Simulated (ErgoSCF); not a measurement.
# CH5FSi (SMILES C[SiH2]F): B3LYP/pcseg-1

What is the energy difference between two shapes of CH5FSi at B3LYP/pcseg-1? 

The results are computed with ErgoSCF 3.8.

9 further runs of the same task are left out: 5 that didn't finish, 4 set aside as unsound or not needed.

## (1) The system as given

CH5FSi: 8 atoms, total charge 0, spin state singlet. SMILES: `C[SiH2]F`. The coordinates come from a PBE0-D4/def2-TZVP relaxation.

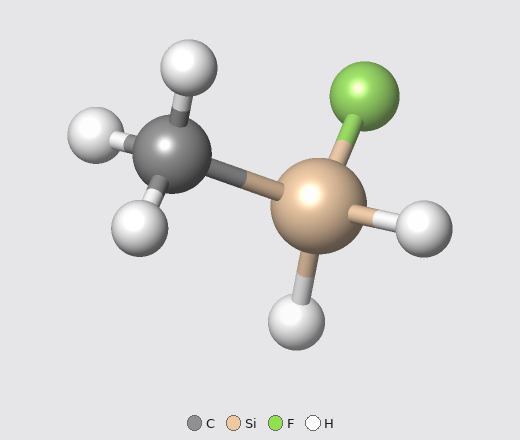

The structure, seen from a chosen angle (carbon grey, silicon light orange, fluorine green, hydrogen white).

## (2) A single-point energy at B3LYP/pcseg-1

input.ego

```
set_nthreads(1)
scf.use_diagonalization = 1
tmpdir = "."
spin_polarization = 0
basis = "pcseg-1"
scf.max_number_of_iterations = 150
scf.output_mulliken_pop = 1
molecule_inline
C  -0.98530320 1.32337521 -0.82581032
Si 0.84735319 -1.21320417 0.74681976
F  3.67835190 -1.22756609 -0.33788303
H  -1.06278197 1.02517642 -2.86690350
H  -2.92283940 1.34775267 -0.10676953
H  -0.14588686 3.17530681 -0.46940797
H  1.01799546 -0.79519675 3.51621340
H  -0.25265638 -3.74392540 0.23810549
EOF
run "B3LYP-G"
```

The basis set pcseg-1 is read from a file made from the Basis Set Exchange's data (not shown).

The run is started by

```bash
ergo < input.ego
```

Log:

```text
[...]
INDF Weighted mixed functional:
[...]
INSC Energy   1 =       -169.22106073234
[...]
INDE E_LUMO =          0.01437181374
[...]
INSC Energy  17 =       -430.49754199285  ( diff      0.000000000000455 )
[...]
RESC CONVERGED after  17 iterations.
RESC FINAL ENERGY:       -430.49754199285
[...]
INSC SCF: dipole_moment_x [atomic units] =      -0.70594560
INSC SCF: dipole_moment_y [atomic units] =       0.24008923
INSC SCF: dipole_moment_z [atomic units] =       0.05787478
[...]
```

Run time: 37 s. Hardware: 1 thread of Intel Xeon Platinum 8259CL at 2.50GHz (Skylake/Cascade Lake), shared host; peak memory 0.27 GiB.

## (3) The distorted shape

run.inp

```
set_nthreads("env")
molecule_inline
C  -0.96070275 1.19340740 -0.80827933
Si 0.71544842 -1.25378982 0.77301137
F  3.69905196 -1.19173877 -0.27830942
H  -1.31064412 1.16025783 -2.82478340
H  -2.75774158 1.51486304 0.07041120
H  -0.11414135 3.30890478 -0.40440517
H  1.15671837 -0.74128854 3.95133796
H  -0.26303287 -3.51497941 -0.06908083
EOF
basis = "pcseg-1"
scf.use_diagonalization = 1
scf.max_number_of_iterations = 150
tmpdir = "."
scf.output_mulliken_pop = 1
run "B3LYP-G"
```

The basis set pcseg-1 is read from a file made from the Basis Set Exchange's data (not shown).

The run is started by

```bash
ergo run.inp
```

Log:

```text
[...]
INDF Weighted mixed functional:
[...]
INSC Energy   1 =       -169.07578787419
[...]
INDE E_LUMO =         -0.00212354080
[...]
INSC Energy  17 =       -430.46150814674  ( diff     -0.000000000000682 )
[...]
RESC CONVERGED after  17 iterations.
RESC FINAL ENERGY:       -430.46150814674
[...]
INSC SCF: dipole_moment_x [atomic units] =      -1.02198147
INSC SCF: dipole_moment_y [atomic units] =       0.19226392
INSC SCF: dipole_moment_z [atomic units] =       0.03411319
[...]
```

It took 36 s on 1 thread of Intel Xeon Platinum 8259CL at 2.50GHz (Skylake/Cascade Lake), shared host; peak memory 0.27 GiB.

## (4) Results

Level: B3LYP/pcseg-1.

| quantity | value |
| --- | --- |
| first shape: total energy | -430.49754 Eh |
| first shape: dipole moment | 1.90 D |
| distorted shape: total energy | -430.46151 Eh |
| distorted shape: dipole moment | 2.64 D |
| energy change with the atoms displaced | 0.981 eV |

What this shows: With the atoms displaced the energy rises by 0.98 eV (94.6 kJ/mol). The first shape isn't relaxed at this level, so the change isn't measured from a minimum. Mulliken charges (first shape) run from -0.47 on C1 to +0.82 on Si2; they depend strongly on the basis. Mulliken charges (distorted shape) run from -0.46 on C1 to +0.81 on Si2.
